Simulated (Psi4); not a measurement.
Field calculation, with input and output: GaHOF

System: GaHOF, multiplicity 2.
Method: wB97X-V/aug-pcseg-0, UKS, sfX2C, in an applied electric field (Psi4 1.11).

The geometry comes from this level: PBE0-D4/def2-TZVP.

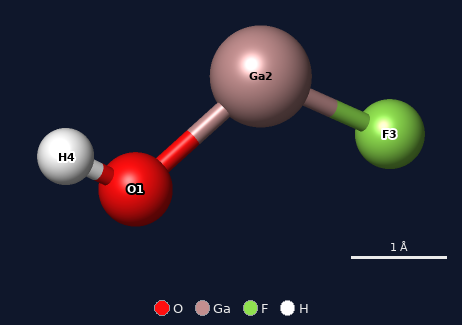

**Figure 1.** The input geometry (ball-and-stick view, seen at a tilt; atoms are numbered from 1 in the order of the input). Sticks mark near contacts.

### Input (job.py)
```python
import psi4

psi4.set_memory('1600 MB')
psi4.set_num_threads(1)
psi4.core.set_output_file('psi4.out', False)

molecule = psi4.geometry("""
0 2
O     -0.928500     0.061200    -0.333300
Ga     0.802400     0.214300     0.117400
F      1.450100    -1.148000     1.023000
H     -1.268400     0.812300    -0.827400
symmetry c1
no_reorient
no_com
""")

psi4.set_options({
    'basis': 'aug-pcseg-0',
    'reference': 'uks',
    'scf_type': 'pk',
    'perturb_h': True,
    'perturb_with': 'dipole',
    'perturb_dipole': [-0.005, 0.0, 0.0],
    'dft_nuclear_scheme': 'becke',
    'relativistic': 'x2c',
})

E, wfn = psi4.energy("WB97X-V", return_wfn=True)
print(f'WB97X-V energy: {E:.10f} Eh')
```

Launched with:
```bash
python job.py
```

### The program's output
```
Relativistic analytic gradients are not implemented yet, re-routing to finite differences.

   => Loading Basis Set <=

    Name: AUG-PCSEG-0
    Role: ORBITAL
    Keyword: BASIS

         ---------------------------------------------------------
                                   SCF
                              UKS Reference
                        1 Threads,   1525 MiB Core
         ---------------------------------------------------------

  ==> Geometry <==

    Molecular point group: c1
    Full point group: C1

    Geometry (in Angstrom), charge = 0, multiplicity = 2:

       Center              X                  Y                   Z               Mass
    ------------   -----------------  -----------------  -----------------  -----------------
         O           -0.928500000000     0.061200000000    -0.333300000000    15.994914619570
         GA           0.802400000000     0.214300000000     0.117400000000    68.925573500000
         F            1.450100000000    -1.148000000000     1.023000000000    18.998403162730
         H           -1.268400000000     0.812300000000    -0.827400000000     1.007825032230

  Running in c1 symmetry.

  Rotational constants: A =      0.64467  B =      0.13397  C =      0.11094 [cm^-1]
  Rotational constants: A =  19326.87017  B =   4016.40731  C =   3325.88524 [MHz]
  Nuclear repulsion =  182.092694435692579

  Charge       = 0
  Multiplicity = 2
  Electrons    = 49
  Nalpha       = 25
  Nbeta        = 24

  ==> Algorithm <==

  SCF Algorithm Type is PK.
  DIIS enabled.
  MOM disabled.
  Fractional occupation disabled.
  Guess Type is SAD.
  Energy threshold   = 1.00e-06
  Density threshold  = 1.00e-06
  Integral threshold = 1.00e-12

  ==> Primary Basis <==

  Basis Set: AUG-PCSEG-0
    Blend: AUG-PCSEG-0
    Number of shells: 29
    Number of basis functions: 55
    Number of Cartesian functions: 56
    Spherical Harmonics?: true
    Max angular momentum: 2

  ==> DFT Potential <==

   => LibXC <=

    Version 7.1.2

   => Composite Functional: WB97X-V <=

    wB97X-V Hyb-GGA Exchange-Correlation Functional

    Deriv               =              1
    GGA                 =           TRUE
    Meta                =          FALSE

    Exchange Hybrid     =           TRUE
    MP2 Hybrid          =          FALSE

   => Exchange-Correlation Functionals <=

    1.0000   wB97X-V range-separated functional

   => Exact (HF) Exchange <=

    0.8330            HF,LR [omega = 0.3000]
    0.1670               HF

   => LibXC Density Thresholds  <==

    XC_HYB_GGA_XC_WB97X_V:  1.00E-14

   => VV10 Non-Local Parameters <=

    VV10 B              =     6.0000E+00
    VV10 C              =     1.0000E-02

   => Molecular Quadrature <=

    Radial Scheme          =       TREUTLER
    Pruning Scheme         =           NONE
    Nuclear Scheme         =          BECKE

    Blocking Scheme        =         OCTREE
    BS radius alpha        =              1
    Pruning alpha          =              1
    Radial Points          =             75
    Spherical Points       =            302
    Total Points           =          88083
    Total Blocks           =            721
    Max Points             =            256
    Max Functions          =             54
    Weights Tolerance      =       1.00E-15

   => Loading Basis Set <=

    Name: (AUG-PCSEG-0 AUX)
    Role: DECON
    Keyword: BASIS_RELATIVISTIC

  ==> Integral Setup <==

  Using in-core PK algorithm.
   Calculation information:
      Number of atoms:                   4
      Number of AO shells:              29
      Number of primitives:             51
      Number of atomic orbitals:        56
      Number of basis functions:        55

      Integral cutoff                 1.00e-12
      Number of threads:                 1

  Performing in-core PK
  Using 3559710 doubles for integral storage.
  We computed 88352 shell quartets total.
  Whereas there are 94830 unique shell quartets.

  Computing range-separated integrals for PK
  We computed 88352 wK shell quartets total.
  Whereas there are 94830 wK unique shell quartets.

  ==> DiskJK: Disk-Based J/K Matrices <==

    J tasked:                  Yes
    K tasked:                  Yes
    wK tasked:                 Yes
    Omega:               3.000E-01
    Memory [MiB]:             1031
    Schwarz Cutoff:          1E-12

  Cached 100.0% of DFT collocation blocks in 0.111 [GiB].

 OEINTS: Using relativistic (X2C) overlap, kinetic, and potential integrals.
  Perturbing V by -0.005000 mu(x).

  perturb_with = DIPOLE         ------------------------------------------------------------
         Spin-Free X2C Integrals at the One-Electron Level (SFX2C-1e)
         ------------------------------------------------------------

  ==> X2C Options <==

    Computational Basis: AUG-PCSEG-0
    X2C Basis: (AUG-PCSEG-0 AUX)
    The X2C Hamiltonian will be computed in the X2C Basis

    Perturbing V by -0.005000 mu(x).

    Comparing only 55 out of 101 elements of H_Dirac

    The 1-norm of |H_X2C - H_Dirac| is: 439.394932052749

    WARNING: The X2C and Dirac Hamiltonians have substatially different eigenvalues!
             This is probably caused by the recontraction of the basis set.

  Minimum eigenvalue in the overlap matrix is 3.8044213386E-03.
  Reciprocal condition number of the overlap matrix is 6.7882836577E-04.
    Using symmetric orthogonalization.

  ==> Pre-Iterations <==

  SCF Guess: Superposition of Atomic Densities via on-the-fly atomic UHF (no occupation information).

   -------------------------
    Irrep   Nso     Nmo
   -------------------------
     A         55      55
   -------------------------
    Total      55      55
   -------------------------

  ==> Iterations <==

                        Total Energy        Delta E     RMS |[F,P]|

   @UKS iter SAD: -2108.43988849032257   -2.10844e+03   0.00000e+00
   @UKS iter   1: -2112.34364243689834   -3.90375e+00   2.03077e-02 ADIIS/DIIS
   @UKS iter   2: -2112.79702989775205   -4.53387e-01   6.69288e-03 ADIIS/DIIS
   @UKS iter   3: -2112.82785496898668   -3.08251e-02   3.67738e-03 ADIIS/DIIS
   @UKS iter   4: -2112.84016717285795   -1.23122e-02   6.33455e-04 ADIIS/DIIS
   @UKS iter   5: -2112.84074126117002   -5.74088e-04   7.02377e-05 DIIS
   @UKS iter   6: -2112.84077832482944   -3.70637e-05   3.66188e-05 DIIS
   @UKS iter   7: -2112.84078516504951   -6.84022e-06   2.60531e-05 DIIS
   @UKS iter   8: -2112.84078772971998   -2.56467e-06   4.54189e-06 DIIS
   @UKS iter   9: -2112.84078790084959   -1.71130e-07   8.83475e-07 DIIS
  Energy and wave function converged.

  ==> Post-Iterations <==

   Electrons on quadrature grid:
      Nalpha   =   24.9999133124 ; deviation = -8.669e-05
      Nbeta    =   23.9999140693 ; deviation = -8.593e-05
      Ntotal   =   48.9998273818 ; deviation = -1.726e-04

   @Spin Contamination Metric:   3.981776818E-03
   @S^2 Expected:                7.500000000E-01
   @S^2 Observed:                7.539817768E-01
   @S   Expected:                5.000000000E-01
   @S   Observed:                5.000000000E-01

    Orbital Energies [Eh]
    ---------------------

    Alpha Occupied:

       1A   -375.962226     2A    -47.019771     3A    -41.189359
       4A    -41.187770     5A    -41.186967     6A    -24.767585
       7A    -19.278160     8A     -5.797581     9A     -4.005717
      10A     -4.000941    11A     -3.999177    12A     -1.269578
      13A     -1.157779    14A     -0.970951    15A     -0.970551
      16A     -0.970085    17A     -0.965689    18A     -0.964734
      19A     -0.645849    20A     -0.556461    21A     -0.503840
      22A     -0.500040    23A     -0.494779    24A     -0.454794
      25A     -0.345955

    Alpha Virtual:

      26A      0.018739    27A      0.023733    28A      0.058835
      29A      0.074895    30A      0.093595    31A      0.098294
      32A      0.163596    33A      0.173583    34A      0.262644
      35A      0.275660    36A      0.281173    37A      0.285484
      38A      0.341901    39A      0.354925    40A      0.381762
      41A      0.391126    42A      0.436002    43A      0.516547
      44A      0.842831    45A      0.848798    46A      0.876060
      47A      1.056495    48A      1.535983    49A      1.730900
      50A      1.777308    51A      1.896890    52A      1.956565
      53A      2.207082    54A      2.233704    55A      2.375376

    Beta Occupied:

       1A   -375.960957     2A    -47.018395     3A    -41.188536
       4A    -41.186218     5A    -41.185595     6A    -24.764284
       7A    -19.273430     8A     -5.794626     9A     -4.002786
      10A     -3.997847    11A     -3.997250    12A     -1.260266
      13A     -1.144528    14A     -0.967642    15A     -0.966293
      16A     -0.965911    17A     -0.961595    18A     -0.959912
      19A     -0.634749    20A     -0.533526    21A     -0.496056
      22A     -0.489271    23A     -0.468908    24A     -0.449238

    Beta Virtual:

      25A     -0.081868    26A      0.028848    27A      0.031441
      28A      0.065147    29A      0.082729    30A      0.098442
      31A      0.105992    32A      0.173720    33A      0.190905
      34A      0.266261    35A      0.277187    36A      0.284012
      37A      0.288415    38A      0.344314    39A      0.359996
      40A      0.382540    41A      0.393341    42A      0.437565
      43A      0.517798    44A      0.850104    45A      0.859218
      46A      0.889829    47A      1.058340    48A      1.542208
      49A      1.735665    50A      1.787072    51A      1.911922
      52A      1.961195    53A      2.209853    54A      2.238923
      55A      2.387150

    Final Occupation by Irrep:
              A
    DOCC [    24 ]
    SOCC [     1 ]
    NA   [    25 ]
    NB   [    24 ]

  @UKS Final Energy: -2112.84078790084959

   => Energetics <=

    Nuclear Repulsion Energy =            182.0926944356925787
    One-Electron Energy =               -3302.9096156467771834
    Two-Electron Energy =                1080.1364211376994717
    DFT Exchange-Correlation Energy =     -72.3657470808954457
    Empirical Dispersion Energy =           0.0000000000000000
    VV10 Nonlocal Energy =                  0.2054592534310484
    Total Energy =                      -2112.8407879008495911

  UHF NO Occupations:
  HONO-2 :   23  A 1.9994731
  HONO-1 :   24  A 1.9986491
  HONO-0 :   25  A 1.0000000
  LUNO+0 :   26  A 0.0013509
  LUNO+1 :   27  A 0.0005269
  LUNO+2 :   28  A 0.0000544
  LUNO+3 :   29  A 0.0000210

Computation Completed

Properties will be evaluated at   0.000000,   0.000000,   0.000000 [a0]

Properties computed using the SCF density matrix

 Multipole Moments:

 ------------------------------------------------------------------------------------
     Multipole            Electronic (a.u.)      Nuclear  (a.u.)        Total (a.u.)
 ------------------------------------------------------------------------------------

 L = 1.  Multiply by 2.5417464519 to convert [e a0] to [Debye]
 Dipole X            :        -54.9600235           55.2346159            0.2745924
 Dipole Y            :          6.0600735           -4.5103983            1.5496752
 Dipole Z            :        -18.4344798           17.6738526           -0.7606273
 Magnitude           :                                                    1.7479840

 ------------------------------------------------------------------------------------

	total time  =         17 seconds =       0.28 minutes
```

### Standard output
```
WB97X-V energy: -2112.8407879008 Eh
```

### Results in brief

| quantity | value |
| --- | --- |
| outcome | converged |
| total energy | −2112.840788 hartree |
| basis functions | 55 |
| ⟨S²⟩ | 0.754 |
| dipole moment | 4.44 D |
| hardware | 1 thread of Intel Xeon (Granite Rapids), 16 GiB of memory available, shared host |
| wall time | 18 s |
| peak memory | 0.36 GiB |

### Notes

Settings chosen away from the usual ones: dft_nuclear_scheme set to becke.
